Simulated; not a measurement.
System: the neptunium ion Np¹⁰⁺, configuration [Xe] 4f14 5d10 6s2 6p3 (6p1/2: 2, 6p3/2: 1). Level of theory: Dirac Kohn-Sham, PBE, spin-unpolarised, spherical densities, finite nucleus. Computed with the in-house radial solver.

```
Z 93
configuration [Hg] 6p3 7s0 5f0
relativity Dirac
functional pbe,pbe
spin unpolarised
j_filling energy
nucleus finite rms 5.7436 fm
c 137.035999084
```

Wanted: the electron density ρ(r) on a logarithmic scale.

The density falls from 2.9×10⁶ electrons/bohr³ at the inner end (r = 0.00054 bohr) to 0.001 at r = 2.73 bohr, a common measure of the size of an atom or ion. The steps in the slope mark the shells; the radial density has its minima at 0.018, 0.073 and 0.21 bohr.

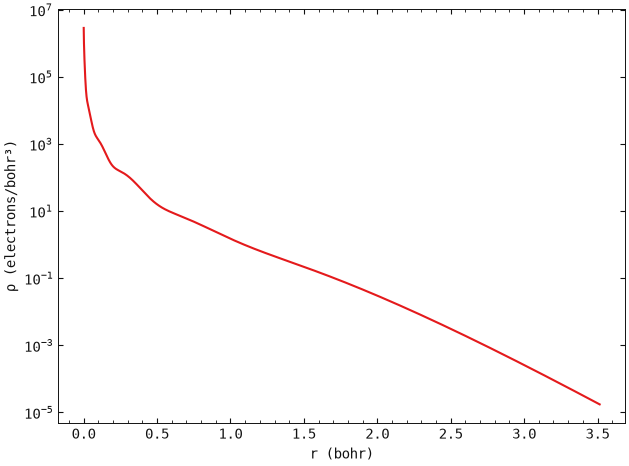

The run behind this took 0.19 s (wall time) on one thread (processor not recorded).
